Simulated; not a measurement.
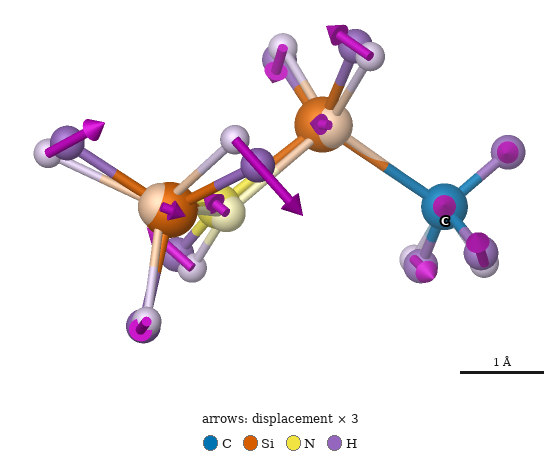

A relaxation of CH₉NSi₂. The starting structure is drawn faded, the final one solid; purple arrows show the displacements, magnified 3 times. The two geometries are superimposed by the best rigid fit.

A ball-and-stick model, seen from a free direction.

The start comes from PBE-D4/def2-SVP.

Computed with RKS PBE0-D4/def2-TZVP.

Input
```yaml
crystal:
  periodic: [false, false, false]
  atoms:
    - {symbol: C, position_ang: [0.612024, 2.037291, -0.789464]}
    - {symbol: Si, position_ang: [-0.451867, 0.480636, -0.765406]}
    - {symbol: N, position_ang: [0.355629, -0.829262, 0.086774]}
    - {symbol: Si, position_ang: [-0.290674, -1.905525, 1.309521]}
    - {symbol: H, position_ang: [0.089743, 2.859107, -1.321274]}
    - {symbol: H, position_ang: [0.841138, 2.375589, 0.241096]}
    - {symbol: H, position_ang: [1.572670, 1.856541, -1.314450]}
    - {symbol: H, position_ang: [-0.777276, 0.112145, -2.195522]}
    - {symbol: H, position_ang: [-1.744342, 0.715429, -0.031949]}
    - {symbol: H, position_ang: [1.282183, -1.084093, -0.274781]}
    - {symbol: H, position_ang: [-1.502967, -1.242335, 1.899139]}
    - {symbol: H, position_ang: [0.733989, -2.148700, 2.388941]}
    - {symbol: H, position_ang: [-0.699949, -3.261522, 0.782176]}
basis:
  gaussian: {orbitals: def2-TZVP}
hamiltonian: {xc: pbe0, dispersion: d4}
relax: {f_tol: 0.005, max_steps: 150}
```

Q: Atoms of which element are displaced furthest, and by how much?

A: Hydrogen: up to 0.41 Å, against 0.15 Å for nitrogen.

Q: Describe the change and its energy.

A: Over 16 geometry steps the energy falls by 6.21 kJ/mol. Largest force component: 0.61 eV/Å at the start, 0.0043 eV/Å at the end. The forces were under the threshold at step 14 (counted from 0), but the run went on from there. The largest move after the best rigid fit is that of H11, 0.41 Å. By element the largest moves are H 0.41 Å, N 0.15 Å, C 0.13 Å, Si 0.11 Å. Among the contacts that change: Si2–N3 1.759 → 1.730 Å, N3–Si4 1.752 → 1.724 Å, Si2–H8 1.512 → 1.491 Å, C1–Si2 1.886 → 1.865 Å.

Time and hardware: a run of the PBE0-D4/def2-TZVP relaxation behind this (13 atoms in its input) took 33 s of wall time on 4 threads of Intel Xeon Platinum 8488C. Command: `dft run in.yaml --threads 4 --pin off --events-out ev --progress --plain --max-ram 10444MiB`. The host was shared, so the time is rough. The program was a development build.
